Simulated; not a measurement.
LiC$_{12}$

Input

```
crystal:
  lattice:
    - [4.2608449866, 0.0, 0.0]
    - [-2.1304224933, 3.69, 0.0]
    - [0.0, 0.0, 7.05]
  atoms:
    - { symbol: C, position: [0.3333333333, 0.0, 0.2624113475] }
    - { symbol: C, position: [0.0, 0.3333333333, 0.2624113475] }
    - { symbol: C, position: [0.6666666667, 0.6666666667, 0.2624113475] }
    - { symbol: C, position: [0.6666666667, 0.0, 0.2624113475] }
    - { symbol: C, position: [0.0, 0.6666666667, 0.2624113475] }
    - { symbol: C, position: [0.3333333333, 0.3333333333, 0.2624113475] }
    - { symbol: C, position: [0.3333333333, 0.0, 0.7375886525] }
    - { symbol: C, position: [0.0, 0.3333333333, 0.7375886525] }
    - { symbol: C, position: [0.6666666667, 0.6666666667, 0.7375886525] }
    - { symbol: C, position: [0.6666666667, 0.0, 0.7375886525] }
    - { symbol: C, position: [0.0, 0.6666666667, 0.7375886525] }
    - { symbol: C, position: [0.3333333333, 0.3333333333, 0.7375886525] }
    - { symbol: Li, position: [0.0, 0.0, 0.0] }
scf:
  occupations: { method: methfessel_paxton, width: 0.1 }
output:
  forces: true
  stress: true
  eigenvalues: true
  write_density: true
  write_potential: true
  elf: true
  volumetric_format: npy
kpoints:
  mp_grid: { grid: [15, 15, 8] }
hamiltonian:
  xc: pbe
relax:
  f_tol: 0.01
  adjacent_minimum: "off"
  cell: { stress_tol: 0.05 }
```

Launched as:

```sh
dft run input.yaml --threads 4 --pin off --max-ram 12288MiB --backend cpu --events-out ev --progress --plain --runs-dir out
```

Below, planes, directions and counts refer to the conventional cell (a = 4.30 Å, b = 4.30 Å, c = 7.85 Å, α = 90.00°, β = 90.00°, γ = 120.00°).

The fields are those of the relaxed geometry.

Space group P6/mmm; a generated structure, not necessarily the stable one; computed without spin polarisation.

The calculation used DFT PBE, scalar-relativistic, plane waves, PAW.

The density is the valence pseudo-density of a PAW calculation; it isn't the true density close to the nuclei.

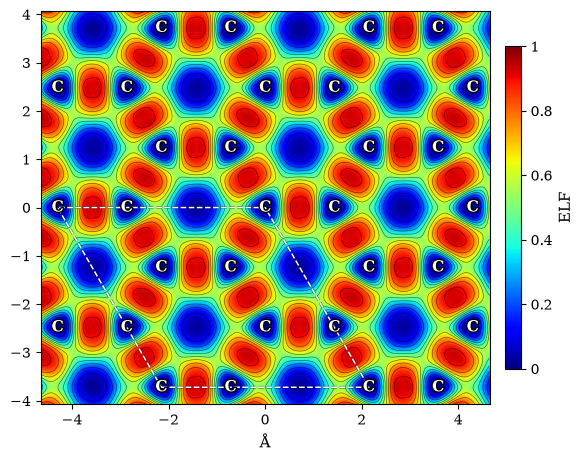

Figure 1. ELF on the (001) plane of the conventional cell.

### What do the fields say about this system?

- Atoms in the plane: C.
- C–C (1.43 Å): the ELF peaks at about 0.95 between the atoms.

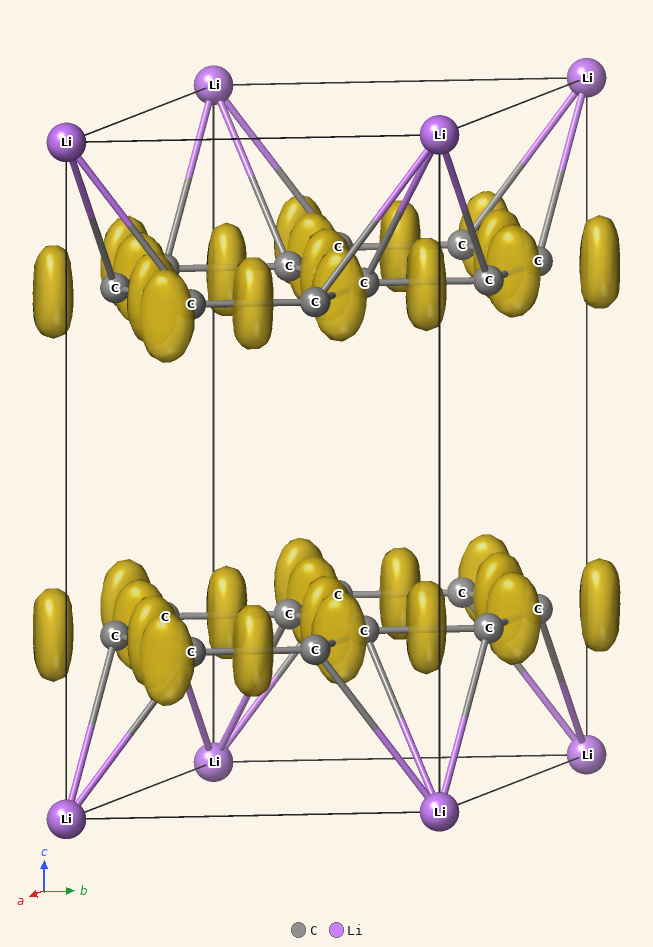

Figure 2. Isosurface of the electron localisation function at 0.85 (yellow), seen slightly off an axis. Only the valence region is drawn (cores and ρ < 0.01 e/Å³ removed). Sticks mark near contacts.

### What do the ELF domains correspond to?

The ELF exceeds this value in 18 regions between bonded C–C atoms, counted in one cell of 13 atoms. Regions shared between cells count once. Along the contacts the grid gives the following. Li–C (2.39 Å): the ELF peaks at about 0.65 in the valence shell of C, 0.7 Å from its nucleus, and is about 0.35 at the midpoint.

### Metal or insulator at this level of theory?

It is metallic or semimetallic at this level of theory: no gap opens.

Timing: the PBE cell relaxation behind this (13 atoms in its input) took 2.7 min of wall time on 4 threads of Arm Neoverse V2, with a peak memory of 0.79 GiB. The host was shared, so the time is rough. The program was a development build.
